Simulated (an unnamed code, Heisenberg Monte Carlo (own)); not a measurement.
# From J_ij to an ordering temperature, by hand: 1 ML Co on Ta(110), 1 substrate layers

Task: from a short table of exchange couplings for 1 ML Co on Ta(110), 1 substrate layers, derive the molecular field and what follows from it.

Main program and level: unnamed code; LDA; plane-wave spin-polarised DFT, collinear, PAW, exchange couplings from one run's states; PAW set soft_1.

In doubt: couplings from runs with rigid moments are approximate, which bears on exchange couplings and what follows from them.

## 1. The starting structure

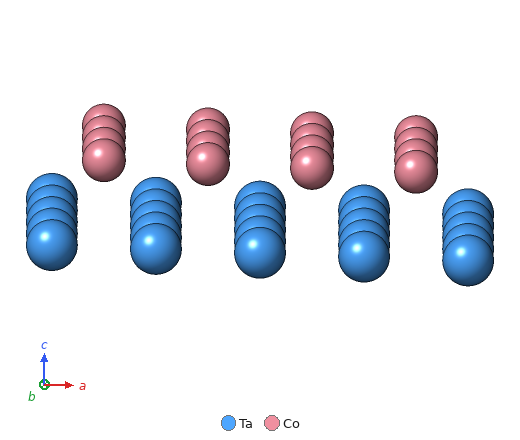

The starting structure, seen nearly edge on (tantalum blue, cobalt pink). 4×4×1 cells are drawn. Some periodic images of atoms are drawn too.

The cell holds 2 atoms: 1 Ta and 1 Co. Its edges and angles: a = 2.860 Å, b = 2.860 Å, c = 16.111 Å, α = 90.0°, β = 90.0°, γ = 109.5°. pseudomorphic film on a typed substrate lattice, hard-sphere layer spacings, unrelaxed, 14 A of vacuum. Vacuum lies along c.

## 2. The couplings

Input file input.yaml:

```yaml
crystal:
  lattice:
    - [1.65128, -2.335263, 0.0]
    - [1.65128, 2.335263, 0.0]
    - [0.0, 0.0, 16.110911]
  atoms:
    - { symbol: Ta, position: [0.0, 0.0, 0.434488] }
    - { symbol: Co, position: [0.5, 0.5, 0.565512], spin: 1.5 }
magnetization:
  spin_polarized: true
kpoints:
  mp_grid: { grid: [14, 14, 1] }
  band_path:
    path:
      - [0.0, 0.0, 0.0]
      - [0.5, -0.5, 0.0]
      - [0.6250000459, -0.3749999541, 0.0]
      - [0.3749999541, 0.3749999541, 0.0]
      - [0.0, 0.0, 0.0]
      - [0.5, 0.0, 0.0]
    npoints: 11
hamiltonian:
  xc: lda
  pseudopotentials: { kind: paw, paw: { folder: soft_1 }, xc_functional: pbe }
scf:
  occupations: { method: fermi_dirac, width: 0.15 }
  lower_state_search: "off"
output:
  write_bands: true
  eigenstates:
    nscf_kmesh: { grid: [24, 24, 1] }
    top_band: c30
    exchange_couplings: { magnetic: [{ species: Co }] }
checkpoint:
  read: ground.run
```

Run with:

```
> dft run input.yaml --threads 4 --pin off --max-ram 8192MiB --backend cpu --events-out ev --progress --plain --runs-dir out
```

Numbers of over 12 decimals in the logs are rounded to 6 here.

The log of the run:

```text
[...]
k-point 0 ↑: bands = [... 11 lower, -0.9044, -0.7582, -0.7480, -0.5118, -0.0145, 0.5751, 1.9089, 3.8628, ... 2 higher]
  k-point 1 ↑: bands = [... 11 lower, -0.9641, -0.7783, -0.7065, -0.5537, 0.0481, 0.6457, 1.8659, 3.8134, ... 2 higher]
  k-point 2 ↑: bands = [... 11 lower, -1.0941, -0.7838, -0.6707, -0.6241, 0.1741, 0.7980, 1.8228, 3.7711, ... 2 higher]
  k-point 56 ↓: bands = [... 11 lower, -0.3494, 0.6968, 1.0748, 1.5107, 2.6650, 2.9808, 3.0765, 6.3505, ... 2 higher]
[key lines of the parts left out:]
SCF converged after 3 iterations
Magnetization: 1.5077 μB (15.7538 up, 14.2462 down)
Free energy (F): -14742.726989 eV
Fermi energy:    0.838991 eV
```

The job ended after 4.1 min (4 threads of Arm Neoverse V2, shared host; peak memory 1.5 GiB).

This run about the ferromagnetic state, at constrained moments, gave the couplings below. The convention is E = −Σ J_ij e_i·e_j over ordered pairs of unit vectors, so every pair counts twice and J > 0 favours parallel moments. The Co atoms that carry the moments see the same couplings, so one of them stands for all; s is +1 for neighbours whose moment is parallel in this state and −1 for opposed ones.

| distance (Å) | neighbours z | s | J (meV) |
| --- | --- | --- | --- |
| 2.86 | 4 | +1 | 11.1 |
| 3.30 | 2 | +1 | -1.82 |
| 4.67 | 2 | +1 | 1.93 |
| 5.48 | 4 | +1 | 1.14 |
| 5.72 | 4 | +1 | -0.305 |

Shells beyond 5.72 Å are left out: from this cut on the running sum stays, over the next shells, within 2.5 % of the sum out to 6.6 Å, so closeness to the program's value is partly built in; the exercise shows the formula.

## 3. The molecular field

Replace the neighbours of one spin by their thermal mean, ⟨e_j⟩ = s_j m ẑ. Since each pair enters the energy twice, the spin feels E = −h e_z with h = 2 J₀ m and J₀ = Σ z s J. A classical unit vector in this field has m = L(h/k_BT), and the Langevin function starts as L(x) ≈ x/3. A solution with m ≠ 0 first appears where 2 J₀/(3 k_BT) = 1.

| distance (Å) | z × s × J | term (meV) | running J₀ (meV) | 2 J₀/3k_B (K) |
| --- | --- | --- | --- | --- |
| 2.86 | 4 × (+1) × (11.1) | 44.4 | 44.4 | 344 |
| 3.30 | 2 × (+1) × (-1.82) | -3.64 | 40.8 | 315 |
| 4.67 | 2 × (+1) × (1.93) | 3.86 | 44.6 | 345 |
| 5.48 | 4 × (+1) × (1.14) | 4.56 | 49.2 | 380 |
| 5.72 | 4 × (+1) × (-0.305) | -1.22 | 48.0 | 371 |

With k_B = 0.08617 meV/K: T = 2 × 47.96 / (3 × 0.08617) = 371 K. The program, summing all shells, gives 380 K.

## 4. Spin waves

A small precession e_i ∝ exp(iq·R_i) about the ferromagnet obeys ħω(q) = (2g/μ)[J(0) − J(q)], without damping, with g = 2, μ = 1.510 the moment in Bohr magnetons that a rotation carries, and J(q) = Σ J cos(q·R). At the point Y, q = (0.500, -0.500, 0.000) in fractions of the reciprocal vectors:

| distance (Å) | z | Σ cos(q·R) | (z − Σ cos) × J (meV) |
| --- | --- | --- | --- |
| 2.86 | 4 | -4.00 | 88.8 |
| 3.30 | 2 | 2.00 | 0 |
| 4.67 | 2 | 2.00 | 0 |
| 5.48 | 4 | -4.00 | 9.12 |
| 5.72 | 4 | 4.00 | 0 |

The sum is 97.9 meV, so ħω = 4 × 97.92 / 1.510 = 259 meV. The program's branch has 264 meV there.

## 5. A check against total energies

The energy of a collinear order is −Σ z s J a spin, with the signs s of that order. Summed by program over every pair out to 6.6 Å, against the free energies of self-consistent runs at a smearing of 0.15 eV (meV a magnetic atom, above «ferro +»; q in fractions of the reciprocal vectors of the smallest cell):

| typed order | from the couplings | self-consistent | largest moment (μB) |
| --- | --- | --- | --- |
| antiferro q=(0,1/2,0) +− | 49.6 | 48.5 | 1.46 |
| antiferro q=(1/2,1/2,0) +− | 98.2 | 80.2 | 1.27 |

## 6. What came out

| Item | Value |
| --- | --- |
| J₀ from the table | 48.0 meV |
| mean-field temperature by hand | 371 K |
| mean-field temperature of the program | 380 K |
| magnon at Y, by hand and by the program | 259 and 264 meV |

What this shows: The table gives J₀ = 48.0 meV and a mean-field temperature of 371 K, 2.4 % from the program's value. Summed by distance, the neighbours at 2.86 Å support the order most, with 44.4 meV. The negative terms, 2 of 5, work against the order and lower J₀ by 4.86 meV together. The couplings miss the energies of the other orders by up to 23 %; leaving out the last 1 Å of pairs moves the sums by under 0.01 meV.

**Limits.** Isotropic couplings in fewer than three dimensions give no order above 0 K, so the mean-field number is a scale of the couplings and no transition. Couplings at another state differ pair by pair by 22 % of their summed size (both at constrained moments), so a Heisenberg model is only rough here. In sibling runs with other settings (the kind of rotation and strain; 1 of 4 at rigid moments) the mean-field temperature, where this order stays the lowest by its couplings, runs from 337 to 470 K. This exercise is set only for crystals whose listed pairs give the program's mean-field value within 4 %, so that agreement is no test of the method. Temperatures are for classical spins of fixed length. The program's own search for lower states was off in the run that this rests on.

[Logs and program files are shortened in this print: banners, set-up blocks, solver, clock and traceback lines can be left out without a mark of their own.]

[Logs are printed without paths, hosts, clocks, repeated set-up lines and the standing remarks that a program may print on its own settings, such as how far it seeks lower states.]

[Hosts, paths, dates, database ids (printed as entryN), source tags and the programs' standing remarks are cut or masked in the printed files.]

[Where a cell is said to come from a database of computed structures, the database is the Materials Project.]
